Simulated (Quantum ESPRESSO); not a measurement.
# Neighbours in Al₇GaN₈, shell by shell

Al₇GaN₈, cubic, space group F4̄3m (No. 216), a = 8.789 Å. This is the relaxed structure, by PBEsol in Quantum ESPRESSO.

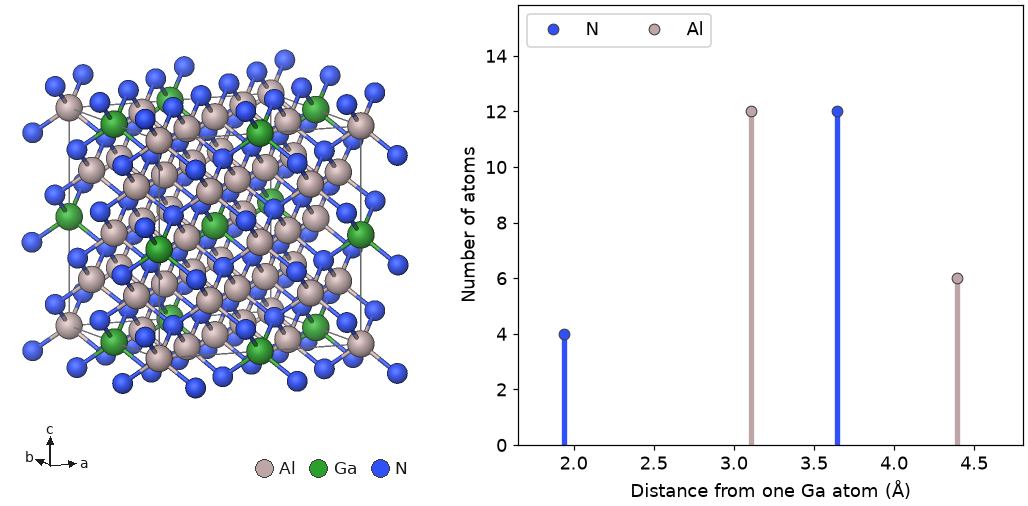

Counting outward from one Ga, the atoms come in shells: 4 N at 1.94 Å, 12 Al at 3.11 Å, 12 N at 3.64 Å and 6 Al at 4.39 Å. A pair distribution function has its peaks at these distances, each broadened by the atoms' motion.

| distance (Å) | element | atoms |
| --- | --- | --- |
| 1.943 | N | 4 |
| 3.107 | Al | 12 |
| 3.644 | N | 12 |
| 4.394 | Al | 6 |

The structure was constructed for the calculation and doesn't come from an experiment.

Cost of the run (Quantum ESPRESSO's pw.x, cell relaxation, PBEsol, Al7GaN8, 16 atoms, k-mesh 4×4×4, cutoff 45 Ry): 2.6 min of wall time on 4 MPI ranks of Arm Neoverse V1, shared host.

[This study's Quantum ESPRESSO runs used version 7.5.]
